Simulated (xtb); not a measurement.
**Ge₂H₅O (charge −1): property calculation**

- system: Ge₂H₅O, charge −1
- method: GFN2-xTB (xtb 6.7.1)

The geometry is that of the parent species in another charge or spin state. The geometry comes from this level: PBE0-D4/def2-TZVP.

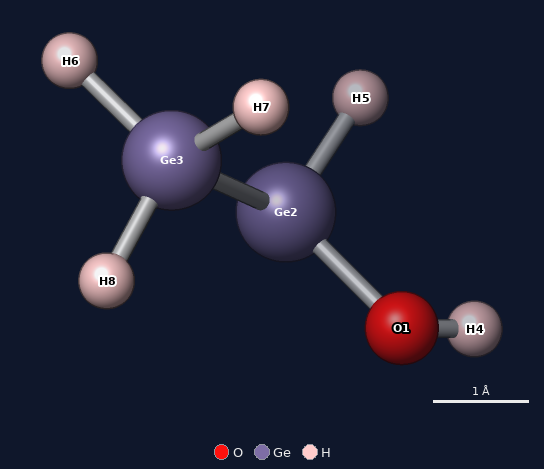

*The input geometry (ball-and-stick view, seen at a tilt; atoms are numbered from 1 in the order of the input). Sticks mark near contacts.*

Bond lengths as drawn: Ge–Ge 2.44 Å, Ge–H 1.53 to 1.56 Å, Ge–O 1.79 Å and H–O 0.96 Å.

**Input file (coord)**
```
$coord angs
    -1.1827000     0.2660000    -1.7039000  O
    -0.0392000     1.0415000    -0.5606000  Ge
     0.2388000    -0.5751000     1.2452000  Ge
    -1.0804000     0.5898000    -2.6023000  H
     1.2726000     1.3314000    -1.3577000  H
     1.2129000     0.0150000     2.2779000  H
     0.7924000    -1.9160000     0.7307000  H
    -1.1222000    -0.8096000     1.9149000  H
$end
```

Machine: 1 thread of Intel Xeon (Granite Rapids), 176 GiB of memory available, shared host.

Command:
```bash
xtb coord -v --fod -c -1 -u 0 --gfn 2 | tee run.log
```

**Log**
```
* xtb version 6.7.1
$$$$$$$$$$$$$$$$$$$$$$$$$$$$$$$$$$$$$$$$$$$$$$$$$$$$$$$$$$$$$$$$$$$$$$$$
 CONSTRAINTS & SCANS: DEBUG SECTION
$$$$$$$$$$$$$$$$$$$$$$$$$$$$$$$$$$$$$$$$$$$$$$$$$$$$$$$$$$$$$$$$$$$$$$$$
   ID    Z sym.   atoms
    1    8 O      1
    2   32 Ge     2, 3
    3    1 H      4-8
$$$$$$$$$$$$$$$$$$$$$$$$$$$$$$$$$$$$$$$$$$$$$$$$$$$$$$$$$$$$$$$$$$$$$$$$

           -------------------------------------------------
          |                Calculation Setup                |
           -------------------------------------------------

          program call               : xtb coord -v --fod -c -1 -u 0 --gfn 2
          coordinate file            : coord
          xtbhome directory          : .
          path for xtb               : [file]
          xcontrol input file        : coord
          omp threads                :                     1

           -------------------------------------------------
          |                 G F N 2 - x T B                 |
           -------------------------------------------------

      * Hamiltonian:
        H0-scaling (s, p, d)           1.850000    2.230000    2.230000
        zeta-weighting                 0.500000
      * Dispersion:
        s8                             2.700000
        a1                             0.520000
        a2                             5.000000
        s9                             5.000000
      * Repulsion:
        kExp                           1.500000    1.000000
        rExp                           1.000000
      * Coulomb:
        alpha                          2.000000
        third order                    shell-resolved
        anisotropic                    true
        a3                             3.000000
        a5                             4.000000
        cn-shift                       1.200000
        cn-exp                         4.000000
        max-rad                        5.000000

          ...................................................
          :                      SETUP                      :
          :.................................................:
          :  # basis functions                  29          :
          :  # atomic orbitals                  27          :
          :  # shells                           13          :
          :  # electrons                        20          :
          :  max. iterations                   250          :
          :  Hamiltonian                  GFN2-xTB          :
          :  restarted?                      false          :
          :  GBSA solvation                  false          :
          :  PC potential                    false          :
          :  electronic temp.         5000.0000000     K    :
          :  accuracy                    1.0000000          :
          :  -> integral cutoff          0.2500000E+02      :
          :  -> integral neglect         0.1000000E-07      :
          :  -> SCF convergence          0.1000000E-05 Eh   :
          :  -> wf. convergence          0.1000000E-03 e    :
          :  Broyden damping             0.4000000          :
          :  net charge                         -1          :
          :  unpaired electrons                  0          :
          ...................................................

 iter      E             dE          RMSdq      gap      omega  full diag
   1    -10.5213021 -0.105213E+02  0.905E+00    4.56       0.0  T
   2    -10.0865814  0.434721E+00  0.181E+01    2.26       1.0  T
   3    -10.6189232 -0.532342E+00  0.105E+01    3.50       1.0  T
   4    -10.5936446  0.252785E-01  0.807E+00    3.32       1.0  T
   5    -10.6839332 -0.902886E-01  0.234E+00    3.78       1.0  T
   6    -10.6996027 -0.156695E-01  0.928E-01    3.98       1.0  T
   7    -10.7015009 -0.189821E-02  0.593E-01    4.08       1.0  T
   8    -10.7012001  0.300837E-03  0.457E-01    4.07       1.0  T
   9    -10.7014814 -0.281323E-03  0.120E-01    4.12       1.0  T
  10    -10.7015230 -0.416098E-04  0.149E-02    4.11       2.4  T
  11    -10.7015233 -0.241409E-06  0.724E-03    4.11       4.9  T
  12    -10.7015233 -0.458213E-07  0.546E-03    4.10       6.5  T
  13    -10.7015233 -0.303108E-07  0.435E-04    4.10      81.3  T
  14    -10.7015233 -0.789168E-09  0.168E-04    4.10     210.9  T

   *** convergence criteria satisfied after 14 iterations ***

         #    Occupation            Energy/Eh            Energy/eV
      -------------------------------------------------------------
         1        2.0000           -0.4668807             -12.7045
       ...           ...                  ...                  ...
         4        2.0000           -0.3240638              -8.8182
         5        2.0000           -0.2558844              -6.9630
         6        2.0000           -0.2540585              -6.9133
         7        2.0000           -0.2497003              -6.7947
         8        2.0000           -0.2392303              -6.5098
         9        1.9999           -0.1861186              -5.0645
        10        1.9787           -0.0942875              -2.5657 (HOMO)
        11        0.0135            0.0565671               1.5393 (LUMO)
        12        0.0072            0.0665614               1.8112
        13        0.0005            0.1091102               2.9690
        14        0.0001            0.1314714               3.5775
        15        0.0001            0.1375755               3.7436
       ...           ...                  ...                  ...
        27                          1.5500290              42.1784
      -------------------------------------------------------------
                  HL-Gap            0.1508546 Eh            4.1050 eV
             Fermi-level           -0.0225154 Eh           -0.6127 eV

 SCC (total)                   0 d,  0 h,  0 min,  0.003 sec
 SCC setup                      ...        0 min,  0.000 sec (  1.557%)
 Dispersion                     ...        0 min,  0.000 sec (  0.635%)
 classical contributions        ...        0 min,  0.000 sec (  0.362%)
 integral evaluation            ...        0 min,  0.000 sec ( 14.915%)
 iterations                     ...        0 min,  0.002 sec ( 56.191%)
 molecular gradient             ...        0 min,  0.001 sec ( 24.848%)
 printout                       ...        0 min,  0.000 sec (  1.329%)

         :::::::::::::::::::::::::::::::::::::::::::::::::::::
         ::                     SUMMARY                     ::
         :::::::::::::::::::::::::::::::::::::::::::::::::::::
         :: total energy             -10.662170174081 Eh    ::
         :: gradient norm              0.120300964184 Eh/a0 ::
         :: HOMO-LUMO gap              4.104961971602 eV    ::
         ::.................................................::
         :: HOMO orbital eigv.        -2.565692745247 eV    ::
         :: LUMO orbital eigv.         1.539269226355 eV    ::
         ::.................................................::
         :: SCC energy               -10.701520743917 Eh    ::
         :: -> isotropic ES            0.140849464940 Eh    ::
         :: -> anisotropic ES         -0.005464960256 Eh    ::
         :: -> anisotropic XC          0.003319042790 Eh    ::
         :: -> dispersion             -0.006030461436 Eh    ::
         :: repulsion energy           0.039350569837 Eh    ::
         :: add. restraining           0.000000000000 Eh    ::
         :: total charge              -1.000000000000 e     ::
         ::.................................................::
         :: atomisation energy         1.616095027678 Eh    ::
         :::::::::::::::::::::::::::::::::::::::::::::::::::::

           -------------------------------------------------
          |                Property Printout                |
           -------------------------------------------------

    * Orbital Energies and Occupations

         #    Occupation            Energy/Eh            Energy/eV
      -------------------------------------------------------------
         1        2.0000           -0.4668807             -12.7045
         2        2.0000           -0.3973534             -10.8125
         3        2.0000           -0.3713764             -10.1057
         4        2.0000           -0.3240638              -8.8182
         5        2.0000           -0.2558844              -6.9630
         6        2.0000           -0.2540585              -6.9133
         7        2.0000           -0.2497003              -6.7947
         8        2.0000           -0.2392303              -6.5098
         9        1.9999           -0.1861186              -5.0645
        10        1.9787           -0.0942875              -2.5657 (HOMO)
        11        0.0135            0.0565671               1.5393 (LUMO)
        12        0.0072            0.0665614               1.8112
        13        0.0005            0.1091102               2.9690
        14        0.0001            0.1314714               3.5775
        15        0.0001            0.1375755               3.7436
        16        0.0000            0.1710257               4.6538
        17                          0.2876010               7.8260
        18                          0.2961793               8.0594
        19                          0.3376556               9.1881
        20                          0.3842650              10.4564
        21                          0.4966172              13.5136
       ...                                ...                  ...
        27                          1.5500290              42.1784
      -------------------------------------------------------------
                  HL-Gap            0.1508546 Eh            4.1050 eV
             Fermi-level           -0.0225154 Eh           -0.6127 eV

     #   Z          covCN         q      C6AA      α(0)
     1   8 O        1.582    -0.576    24.652     6.700
     2  32 Ge       2.638     0.050   221.357    29.049
     3  32 Ge       3.721     0.062   170.640    23.452
     4   1 H        0.810     0.224     1.002     1.572
     5   1 H        0.918    -0.258    16.425     6.339
     6   1 H        0.928    -0.176     9.137     4.727
     7   1 H        0.927    -0.169     8.715     4.616
     8   1 H        0.929    -0.157     8.049     4.436

 Mol. C6AA /au·bohr⁶  :       2158.627028
 Mol. C8AA /au·bohr⁸  :     113572.234318
 Mol. α(0) /au        :         80.890689

NFOD :     0.0427

 Loewdin FODpop      n(s)   n(p)   n(d)
     1O     0.0022   0.000  0.002  0.000
     2Ge    0.0179   0.002  0.013  0.004
     3Ge    0.0181   0.000  0.009  0.009
     4H     0.0002   0.000  0.000  0.000
     5H     0.0017   0.002  0.000  0.000
     6H     0.0007   0.001  0.000  0.000
     7H     0.0010   0.001  0.000  0.000
     8H     0.0008   0.001  0.000  0.000

Wiberg/Mayer (AO) data.
largest (>0.10) Wiberg bond orders for each atom

 ---------------------------------------------------------------------------
     #   Z sym  total        # sym  WBO       # sym  WBO       # sym  WBO
 ---------------------------------------------------------------------------
     1   8 O    2.000 --     2 Ge   1.029     4 H    0.936
     2  32 Ge   2.862 --     1 O    1.029     5 H    0.864     3 Ge   0.824
     3  32 Ge   3.451 --     8 H    0.864     6 H    0.861     7 H    0.850
                             2 Ge   0.824
     4   1 H    0.949 --     1 O    0.936
     5   1 H    0.929 --     2 Ge   0.864
     6   1 H    0.967 --     3 Ge   0.861
     7   1 H    0.969 --     3 Ge   0.850
     8   1 H    0.974 --     3 Ge   0.864
 ---------------------------------------------------------------------------

Topologies differ in total number of bonds
Writing topology from bond orders to xtbtopo.mol

molecular dipole:
                 x           y           z       tot (Debye)
 q only:       -0.087       0.188      -0.047
   full:        0.158      -1.076      -0.018       2.764
molecular quadrupole (traceless):
                xx          xy          yy          xz          yz          zz
 q only:        0.222      -1.599       2.653      -1.679       4.201      -2.876
  q+dip:        1.428      -0.630      -2.964      -2.416       4.686       1.536
   full:        1.018      -0.186      -4.317      -1.462       3.727       3.299

FOD written to file: 'fod.cub'

 cube_pthr     :   0.050
 cube_step     :   0.400
 cube_boundoffset     :   3.000
 non-zero P (%):   0.000   nmat:       0
 Grid Boundaries (x y z) :
   5.4048654661919731        5.5159813623196543        7.3046071392729006
  -5.2349790875885951       -6.6207152547727635       -7.9176342940997726
 Total # of points       32643
 writing fod.cub
 N    (numint) :  0.000
cpu  time for cube

           -------------------------------------------------
          | TOTAL ENERGY              -10.662170174081 Eh   |
          | GRADIENT NORM               0.120300964184 Eh/α |
          | HOMO-LUMO GAP               4.104961971602 eV   |
           -------------------------------------------------

------------------------------------------------------------------------
 unit  open   action     filename
   10 false : read       coord
   10 false : read       coord
   10 false : read       coord
   10 false : read       [file]
   10 false : written    charges
   10 false : written    fod
   10 false : written    wbo
   10 false : written    xtbtopo.mol
   10 false : written    fod.cub
   10 false : written    xtbrestart

------------------------------------------------------------------------
------------------------------------------------------------------------
 total:
 *  cpu-time:     0 d,  0 h,  0 min,  0.022 sec
 * ratio c/w:     1.000 speedup
 SCF:
 *  cpu-time:     0 d,  0 h,  0 min,  0.003 sec
 * ratio c/w:     1.000 speedup
```

**File fod**
```
0.00218713
    0.01793767
    0.01810947
    0.00022744
    0.00173166
    0.00070309
    0.00102338
    0.00076678
```

**Standard error**
```
normal termination of xtb
```

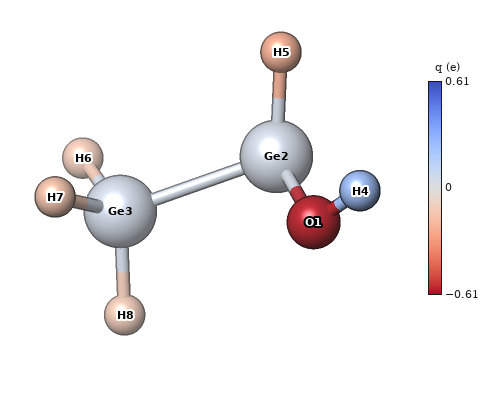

*Mulliken charges, as the colour of each atom (ball-and-stick view, seen at a tilt; atoms are numbered from 1 in the order of the input).*

By element: O −0.58, Ge +0.05 to +0.06 and H −0.26 to +0.22 e.

**Results in brief**

```tsv
quantity	value
outcome	converged
electrons treated	20
total energy	−10.662170 hartree
dispersion energy	−0.006030 hartree
basis functions	29
HOMO	−2.57 eV
LUMO	1.54 eV
peak memory	0.075 GiB
```
